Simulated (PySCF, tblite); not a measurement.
# C₅H₁₂As₂: geometry, infrared bands and NMR shifts

Aim: predict the infrared bands and NMR shifts of C₅H₁₂As₂ (`C[C@@H]1C[C@@H]([AsH2])[C@@H]1[AsH2]`).

Computed with tblite 0.8.0 and PySCF 2.14.0, with density-fitted response routines of our own, on a single molecule in the gas phase. Atoms count from 0, in the outputs and in this text.

### Step 1. Starting geometry

19 atoms, charge 0, multiplicity 1; geometry from: force field or distance geometry start.

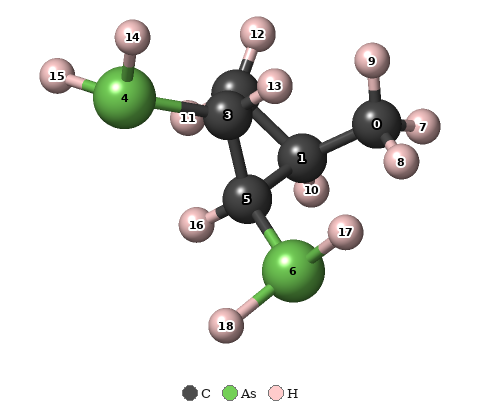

As it starts; carbon dark grey, arsenic green, hydrogen pink, atoms numbered.

### Step 2. Geometry optimisation with GFN2-xTB

Job settings and geometry (Å):

```
{"job": {"kind": "relax", "xc": "GFN2-xTB", "basis": "xTB"}, "charge": 0, "multiplicity": 1}
C     -1.836800    -0.833000    -0.017600
C     -0.732600    -0.505300    -0.976300
C      0.560600    -1.248400    -0.563000
C      0.679800    -0.125500     0.462200
As     2.464700     0.311500     1.069900
C      0.078500     0.736200    -0.631600
As    -0.866000     2.323300    -0.119300
H     -2.626900    -1.344000    -0.613500
H     -2.333100     0.083200     0.382000
H     -1.552200    -1.524000     0.808500
H     -1.012400    -0.608900    -2.025100
H      1.260000    -1.160600    -1.415400
H      0.382600    -2.249200    -0.156200
H      0.013500    -0.310800     1.324400
H      2.558600     0.110600     2.618900
H      3.610500    -0.376200     0.296900
H      0.818400     0.894100    -1.453600
H     -1.569600     2.274800     1.264700
H      0.092700     3.561300    -0.263400
```

Run with:

```console
$ OMP_NUM_THREADS=1 python probes_run.py task.json out
```

This one command runs all jobs of the session in turn.

What it wrote:

```text
step      E/eV     max force
  0    -582.76167    3.961
  1    -583.46075    3.125
  2    -584.52997    1.329
  3    -584.71730    1.244
  4    -585.00953    0.897
  5    -585.15131    0.978
  6    -585.24292    0.790
  7    -585.27820    0.617
  8    -585.31054    0.454
  9    -585.32818    0.389
 10    -585.34212    0.303
 11    -585.35159    0.247
 12    -585.36659    0.394
 13    -585.38716    0.537
 14    -585.41188    0.478
 15    -585.43451    0.428
 16    -585.45200    0.307
 17    -585.46440    0.315
 18    -585.47525    0.288
 19    -585.48473    0.269
 20    -585.49251    0.252
 21    -585.49933    0.241
 22    -585.50591    0.253
 23    -585.51222    0.191
 24    -585.51773    0.203
 25    -585.52220    0.167
 26    -585.52611    0.186
 27    -585.53006    0.166
 28    -585.53427    0.245
 29    -585.53820    0.216
 30    -585.54146    0.125
 31    -585.54466    0.129
 32    -585.54878    0.209
 33    -585.55396    0.284
 34    -585.55933    0.231
 35    -585.56409    0.165
 36    -585.56896    0.182
 37    -585.57597    0.299
 38    -585.58605    0.418
 39    -585.59661    0.346
 40    -585.60515    0.243
 41    -585.61133    0.186
 42    -585.61714    0.235
 43    -585.62363    0.271
 44    -585.62907    0.262
 45    -585.63469    0.247
 46    -585.64084    0.263
 47    -585.64809    0.272
 48    -585.65541    0.249
 49    -585.66130    0.133
 50    -585.66382    0.201
 51    -585.66681    0.133
 52    -585.66942    0.123
 53    -585.67993    0.218
 54    -585.68375    0.215
 55    -585.68961    0.185
 56    -585.69426    0.194
 57    -585.69817    0.198
 58    -585.70318    0.204
 59    -585.70658    0.219
 60    -585.71129    0.137
 61    -585.71618    0.189
 62    -585.72242    0.183
 63    -585.72738    0.178
 64    -585.73088    0.114
 65    -585.73324    0.115
 66    -585.73508    0.158
 67    -585.73654    0.096
 68    -585.73810    0.070
 69    -585.73905    0.083
 70    -585.74063    0.102
 71    -585.74203    0.099
 72    -585.74358    0.088
 73    -585.74487    0.075
 74    -585.74597    0.070
 75    -585.74694    0.071
 76    -585.74788    0.057
 77    -585.74871    0.051
 78    -585.74939    0.055
 79    -585.74994    0.052
 80    -585.75047    0.055
 81    -585.75103    0.050
 82    -585.75160    0.057
 83    -585.75210    0.046
 84    -585.75254    0.051
 85    -585.75303    0.053
 86    -585.75368    0.059
 87    -585.75451    0.084
 88    -585.75548    0.089
 89    -585.75644    0.064
 90    -585.75726    0.050
 91    -585.75789    0.056
 92    -585.75839    0.054
 93    -585.75885    0.047
 94    -585.75939    0.057
 95    -585.76003    0.074
 96    -585.76075    0.080
 97    -585.76149    0.062
 98    -585.76204    0.041
 99    -585.76232    0.042
100    -585.76277    0.040
101    -585.76313    0.045
102    -585.76358    0.047
103    -585.76403    0.049
104    -585.76442    0.038
105    -585.76468    0.032
106    -585.76484    0.025
107    -585.76494    0.029
108    -585.76504    0.024
109    -585.76513    0.018
110    -585.76519    0.015
111    -585.76522    0.014
112    -585.76526    0.012
113    -585.76529    0.008
```

Step by step: (not every step is listed)

| step | energy from step 0 (eV) | largest force (eV/Å) |
| --- | --- | --- |
| 0 | 0.0000 | 3.9608 |
| 1 | -0.6991 | 3.1253 |
| 2 | -1.7683 | 1.3290 |
| 3 | -1.9556 | 1.2445 |
| 4 | -2.2479 | 0.8969 |
| 5 | -2.3896 | 0.9779 |
| 6 | -2.4813 | 0.7895 |
| 7 | -2.5165 | 0.6174 |
| 8 | -2.5489 | 0.4543 |
| 18 | -2.7136 | 0.2878 |
| 28 | -2.7726 | 0.2448 |
| 38 | -2.8244 | 0.4184 |
| 48 | -2.8937 | 0.2487 |
| 58 | -2.9415 | 0.2043 |
| 68 | -2.9764 | 0.0698 |
| 78 | -2.9877 | 0.0547 |
| 88 | -2.9938 | 0.0886 |
| 98 | -3.0004 | 0.0409 |
| 108 | -3.0034 | 0.0242 |
| 109 | -3.0035 | 0.0185 |
| 110 | -3.0035 | 0.0152 |
| 111 | -3.0036 | 0.0142 |
| 112 | -3.0036 | 0.0122 |
| 113 | -3.0036 | 0.0085 |

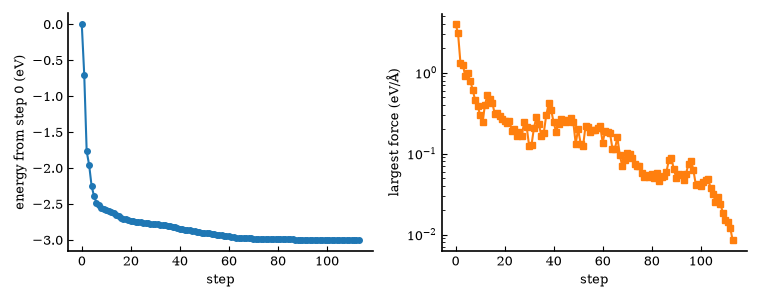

Energy and largest force along the relaxation.

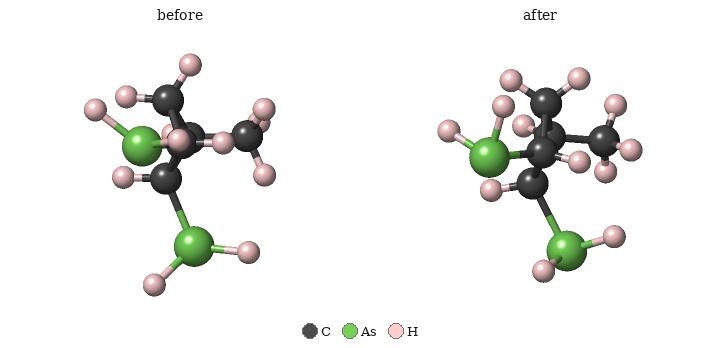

Before and after, at one scale.

Close pairs (by a distance rule), those that changed most:

| bond | before (Å) | after (Å) | change (Å) |
| --- | --- | --- | --- |
| C5–As6 | 1.917 | 1.985 | +0.069 |
| As6–H18 | 1.572 | 1.505 | -0.067 |
| As4–H14 | 1.565 | 1.505 | -0.060 |
| C3–As4 | 1.935 | 1.983 | +0.048 |
| As6–H17 | 1.553 | 1.507 | -0.047 |
| As4–H15 | 1.544 | 1.507 | -0.037 |
| C0–H7 | 1.114 | 1.089 | -0.025 |
| C0–H9 | 1.114 | 1.090 | -0.024 |

The next job starts from the end point, and lists it.

### Step 3. Harmonic vibrations with GFN2-xTB

Job settings and geometry (Å):

```
{"job": {"kind": "ir", "xc": "GFN2-xTB", "basis": "xTB"}, "charge": 0, "multiplicity": 1}
C     -1.999915    -0.767702    -0.423899
C     -0.572813    -0.556352    -0.898407
C      0.480889    -1.255472    -0.022715
C      0.828241     0.095472     0.620391
As     2.725447     0.627568     0.845377
C      0.036552     0.802530    -0.494629
As    -1.141513     2.329790    -0.024579
H     -2.328089    -1.784991    -0.630057
H     -2.670572    -0.073640    -0.936403
H     -2.074330    -0.589663     0.648700
H     -0.505860    -0.788963    -1.965566
H      1.303228    -1.667026    -0.610784
H      0.102710    -2.027346     0.648092
H      0.333279     0.208513     1.593018
H      3.111931    -0.678282     1.486113
H      3.141543     0.070268    -0.491130
H      0.710191     1.162773    -1.285884
H     -1.495059     1.812765     1.345703
H      0.004334     3.089010     0.589196
```

What it wrote:

```text
mode    cm-1     km/mol
  1      52.3      0.19
  2      87.7      0.07
  3     142.7      0.15
  4     154.8      0.35
  5     182.6      1.19
  6     208.3      0.54
  7     240.6      1.62
  8     257.6      0.93
  9     345.8      9.40
 10     385.8      1.02
 11     486.3     22.50
 12     581.1      8.16
 13     707.2     84.06
 14     727.3     57.86
 15     743.6     27.31
 16     776.0      8.21
 17     786.2     15.61
 18     886.5      8.24
 19     929.8      2.58
 20     967.5      3.39
 21    1001.1      0.47
 22    1011.2    129.63
 23    1017.7    154.91
 24    1031.4     13.98
 25    1061.0      4.09
 26    1076.6      4.76
 27    1124.6      8.68
 28    1140.7     27.77
 29    1169.2      3.43
 30    1222.6      1.34
 31    1226.6      0.11
 32    1239.4      3.25
 33    1255.7      0.29
 34    1257.8      3.16
 35    1328.6      8.32
 36    1399.8      6.62
 37    1469.9      1.35
 38    1480.3      3.95
 39    1490.6      5.54
 40    1887.1    198.09
 41    1897.9   1001.76
 42    1904.0    971.47
 43    1910.7    600.99
 44    2846.0     63.36
 45    2874.5     46.15
 46    2926.0     53.38
 47    2962.6     51.97
 48    2967.2     35.32
 49    2978.5     51.68
 50    3003.2     47.28
 51    3022.0     34.83
```

The strongest bands and the atoms that carry them (share of the mass-weighted mode):

| cm⁻¹ | km/mol | atoms |
| --- | --- | --- |
| 707 | 84.1 | H14 52 %, H18 31 % |
| 1011 | 129.6 | H15 44 %, H14 43 % |
| 1018 | 154.9 | H17 43 %, H18 41 % |
| 1887 | 198.1 | H17 57 %, H15 27 % |
| 1898 | 1001.8 | H15 56 %, H18 31 %, H17 11 % |
| 1904 | 971.5 | H14 39 %, H18 31 %, H17 26 % |
| 1911 | 601.0 | H14 52 %, H18 29 %, H15 13 % |
| 2846 | 63.4 | H16 92 % |

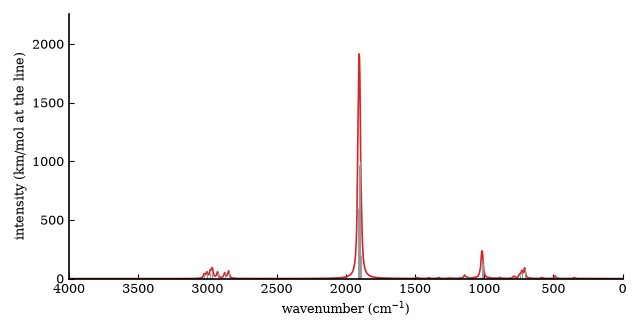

The infrared spectrum from these modes, unscaled. Lines are broadened to a width of 14 cm⁻¹ (Lorentzian).

### Step 4. Nuclear shieldings: PBE0/pcSseg-1

The job, as its differences from that of step 3:

```diff
@@ -1,2 +1,2 @@
-{"job": {"kind": "ir", "xc": "GFN2-xTB", "basis": "xTB"}, "charge": 0, "multiplicity": 1}
+{"job": {"kind": "nmr", "xc": "PBE0", "basis": "pcSseg-1"}, "charge": 0, "multiplicity": 1}
 C     -1.999915    -0.767702    -0.423899
```

Method: GIAO PBE0/pcSseg-1 NMR shielding, non-relativistic, gas phase.

What it wrote:

```text
coarse grid: 70232 points
cycle   1  E = -4668.1130480481  dE = -9.990e-01  |g| = 9.980e-01  |ddm| = 4.072e+00
cycle   2  E = -4668.0916284793  dE =  2.142e-02  |g| = 8.067e-01  |ddm| = 9.068e-01
cycle   3  E = -4668.1605953006  dE = -6.897e-02  |g| = 2.297e-01  |ddm| = 7.845e-01
cycle   4  E = -4668.1726983895  dE = -1.210e-02  |g| = 6.718e-02  |ddm| = 3.033e-01
cycle   5  E = -4668.1737264579  dE = -1.028e-03  |g| = 1.052e-02  |ddm| = 7.164e-02
cycle   6  E = -4668.1737543591  dE = -2.790e-05  |g| = 2.481e-03  |ddm| = 1.546e-02
cycle   7  E = -4668.1737558132  dE = -1.454e-06  |g| = 8.383e-04  |ddm| = 3.315e-03
final grid: 146656 points
cycle   8  E = -4668.1736793986  dE = -1.111e-07  |g| = 1.070e-03  |ddm| = 3.540e-03
cycle   9  E = -4668.1736792210  dE =  1.776e-07  |g| = 1.427e-03  |ddm| = 2.280e-03
cycle  10  E = -4668.1736796429  dE = -4.219e-07  |g| = 1.343e-04  |ddm| = 1.272e-03
cycle  11  E = -4668.1736796474  dE = -4.542e-09  |g| = 2.529e-05  |ddm| = 1.693e-04
cycle  12  E = -4668.1736796476  dE = -1.673e-10  |g| = 6.963e-06  |ddm| = 3.787e-05
converged SCF energy = -4668.1736796476

GIAO shielding tensors (ppm)
atom      isotropic    diamagn.    paramagn.     s11        s22        s33       span
  0 C      166.169     248.214     -82.045    150.778    165.521    182.209     31.431
  1 C      154.313     249.049     -94.736    144.539    149.378    169.021     24.482
  2 C      140.629     249.203    -108.574    119.160    130.743    171.983     52.823
  3 C      142.609     249.474    -106.866    122.184    133.039    172.602     50.418
  4 As    1605.737    2873.958   -1268.220   1340.238   1557.468   1919.505    579.267
  5 C      144.577     249.882    -105.305    120.961    144.271    168.500     47.539
  6 As    1646.441    2874.251   -1227.810   1355.545   1651.730   1932.046    576.501
  7 H       30.534      29.096       1.439     25.815     27.492     38.297     12.482
  8 H       30.267      29.603       0.664     24.953     29.733     36.114     11.161
  9 H       30.339      31.276      -0.937     26.755     30.511     33.752      6.997
 10 H       29.147      32.234      -3.087     24.030     28.242     35.170     11.141
 11 H       29.237      32.612      -3.375     24.711     29.787     33.214      8.503
 12 H       29.399      31.756      -2.357     25.354     28.008     34.835      9.481
 13 H       29.175      32.609      -3.434     26.274     29.751     31.500      5.225
 14 H       28.375      28.934      -0.560     21.523     24.492     39.109     17.587
 15 H       28.931      29.927      -0.996     21.910     26.046     38.838     16.928
 16 H       29.177      33.167      -3.990     26.673     28.690     32.166      5.493
 17 H       28.891      29.572      -0.681     22.121     26.009     38.543     16.423
 18 H       28.461      29.043      -0.581     21.212     26.023     38.148     16.936
```

Wall time 2 min (1 thread of Arm Neoverse N1, shared host); peak memory 1 GiB.

Shifts follow as δ = σ(reference) − σ, with reference shieldings (ppm) from runs at the same level and on the same kind of geometry: ¹H TMS 31.72, ¹³C TMS 186.9, ⁷⁵As AsH3 1989. The references are single molecules in the gas phase. Shifts against hydride references such as AlH4− lie on their own scale. Atoms listed in one row are averaged.

| atoms | environment | σ (ppm) | δ (ppm) |
| --- | --- | --- | --- |
| C2 | sp3 CH2 in a ring | 140.6 | 46.3 |
| C3 | sp3 CH bonded to As | 142.6 | 44.3 |
| C5 | sp3 CH bonded to As | 144.6 | 42.3 |
| C1 | sp3 CH in a ring | 154.3 | 32.6 |
| C0 | methyl carbon | 166.2 | 20.8 |
| H14, H15 | hydrogen on an arsenic bonded to C | 28.65 | 3.06 |
| H17, H18 | hydrogen on an arsenic bonded to C | 28.68 | 3.04 |
| H10 | hydrogen on an sp3 CH in a ring | 29.15 | 2.57 |
| H13 | hydrogen on an sp3 CH bonded to As | 29.17 | 2.54 |
| H16 | hydrogen on an sp3 CH bonded to As | 29.18 | 2.54 |
| H11 | hydrogen on an sp3 CH2 in a ring | 29.24 | 2.48 |
| H12 | hydrogen on an sp3 CH2 in a ring | 29.40 | 2.32 |
| H7, H8, H9 | hydrogen on a methyl carbon | 30.38 | 1.34 |
| As4 | arsenic bonded to C, 2 H | 1606 | 383 |
| As6 | arsenic bonded to C, 2 H | 1646 | 342 |

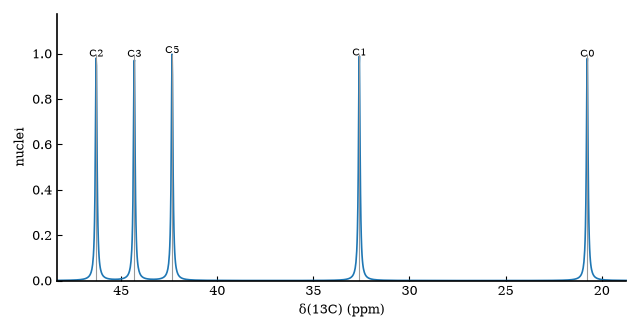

¹³C lines at the computed shifts, without couplings. Lines are broadened to a width of 0.10 ppm (Lorentzian).

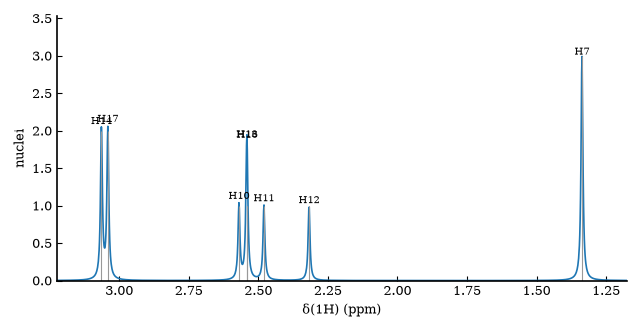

¹H lines at the computed shifts, without couplings. Lines are broadened to a width of 0.01 ppm (Lorentzian).

Charges from the same density, by scheme (e):

| atoms | Mulliken | IAO | Hirshfeld | ESP fit |
| --- | --- | --- | --- | --- |
| C0 | -0.21 | -0.42 | -0.12 | -0.35 |
| C1 | -0.30 | -0.09 | -0.02 | 0.27 |
| C2 | -0.04 | -0.26 | -0.08 | -0.34 |
| C3 | -0.40 | -0.27 | -0.08 | -0.04 |
| As4 | 0.08 | 0.20 | 0.12 | -0.23 |
| C5 | -0.32 | -0.28 | -0.08 | -0.23 |
| As6 | 0.06 | 0.19 | 0.12 | -0.20 |

ESP fit charges:

C0 -0.35; C1 0.27; C2 -0.34; C3 -0.04; As4 -0.23; C5 -0.23; As6 -0.20; H7 0.09; H8 0.10; H9 0.10; H10 0.00; H11 0.08; H12 0.12; H13 0.14; H14 0.08; H15 0.07; H16 0.19; H17 0.07; H18 0.08

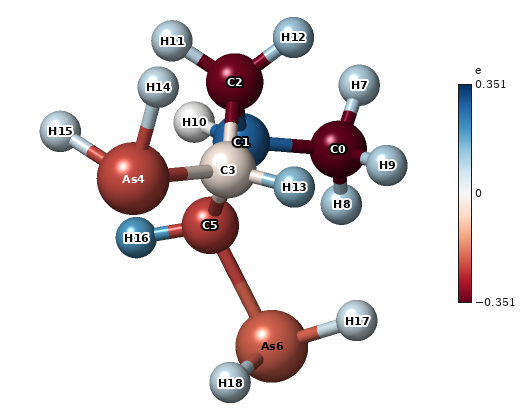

ESP fit charges, as colours on the atoms.

Mayer bond orders: C0–C1 1.03, C1–C2 1.02, C2–C3 0.98, C3–As4 0.97, C3–C5 0.90, C5–As6 0.98, C5–C1 0.96.

Ring of atoms C1, C2, C3, C5: NICS(0) -0.7, NICS(1) -0.3, NICS(1)zz 5.0 ppm (means of both faces).

The fields below are evaluated on a grid from the run's orbitals.

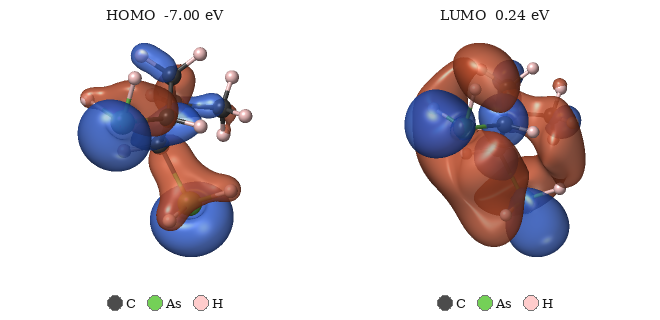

Frontier orbitals at PBE0/pcSseg-1; each surface holds 70 % of the orbital's density, blue and red mark the sign.

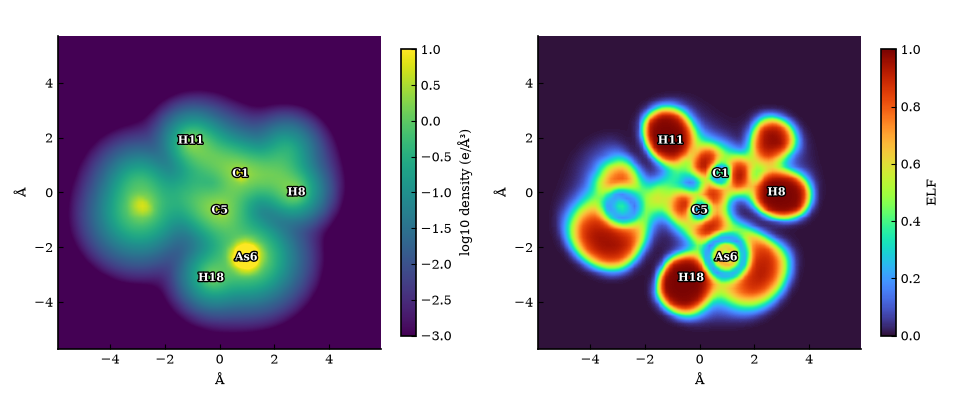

Density (left) and ELF (right) in a plane through or near 6 of the atoms.

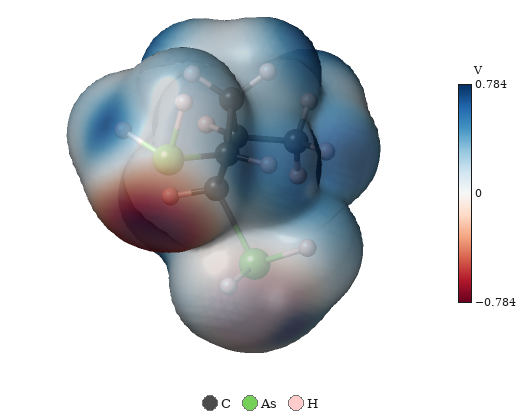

Electrostatic potential on the surface of density 0.002 e/bohr³; red is low, blue high. It runs from -0.78 V near As4 to 0.72 V near H16.

### Step 5. Outcome

```
                                                              quantity                                               value
                             strongest single infrared mode (GFN2-xTB)                              1898 cm⁻¹, 1002 km/mol
                                          zero-point energy (GFN2-xTB)                                       91.3 kcal/mol
                                ¹³C shifts against TMS (PBE0/pcSseg-1)                    46.3, 44.3, 42.3, 32.6, 20.8 ppm
¹H shifts against TMS (PBE0/pcSseg-1, means over atoms taken as alike)  3.06, 3.04, 2.57, 2.54, 2.54, 2.48, 2.32, 1.34 ppm
                              ⁷⁵As shifts against AsH3 (PBE0/pcSseg-1)                                        383, 342 ppm
                                 surface potential, least and greatest                                  -0.78 V and 0.72 V
```

In words: Relaxing lowered the energy by 3.004 eV in 113 steps; the close pair that moved most is C5–As6, from 1.917 to 1.985 Å. No mode is imaginary among the 51: a minimum at this level. The strongest single mode, at 1898 cm⁻¹, moves mainly H15 and H18. Unscaled tight-binding wavenumbers are off by several per cent, some by more. Its intensities can rank the bands wrongly. Spin-orbit coupling is left out, which matters for shieldings and couplings at and beside the heavy atoms.
